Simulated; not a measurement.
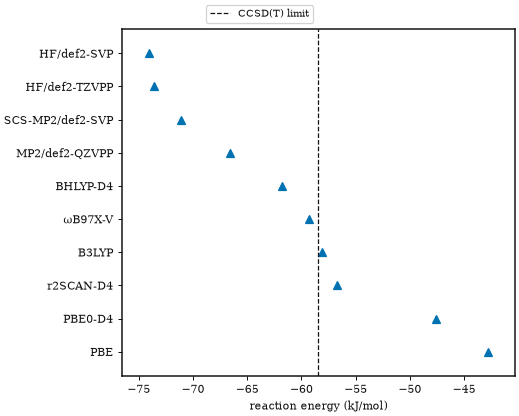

Electronic reaction energy of AlGeNH₅F ([NH2][AlH][GeH2][F]) + NH₃ (N) → AlN₂H₅ ([NH2][AlH][NH2]) + GeH₃F ([F][GeH3]) (SMILES in brackets) at several levels (functionals in def2-TZVPP unless a basis is named), isolated molecules at PBE0-D4 triple-zeta geometries, minima by their frequencies, no zero-point or thermal terms. The line is frozen-core CCSD(T) at the basis limit (MP2 extrapolated from triple and quadruple zeta, plus CCSD(T) less MP2 in a smaller set). No dispersion term is added to B3LYP and PBE. The distance of HF/def2-SVP, SCS-MP2/def2-SVP and MP2/def2-QZVPP to the limit includes basis error.

What range do the values span, the line included?

From −74.1 kJ/mol (HF/def2-SVP) to −42.8 kJ/mol (PBE).

Give the values.

```
           level  kJ/mol  less CCSD(T) limit
     HF/def2-SVP   −74.1               −15.6
   HF/def2-TZVPP   −73.6               −15.1
SCS-MP2/def2-SVP   −71.1               −12.7
  MP2/def2-QZVPP   −66.6                −8.2
        BHLYP-D4   −61.8                −3.3
         ωB97X-V   −59.3                −0.8
           B3LYP   −58.1                 0.4
       r2SCAN-D4   −56.7                 1.8
         PBE0-D4   −47.6                10.9
             PBE   −42.8                15.7
   CCSD(T) limit   −58.5                 0.0
```

Known limits of this run: no scalar relativity up to krypton; outer-core shells are correlated without core-valence functions, which makes the correlated values less sure; one conformer of each flexible molecule.
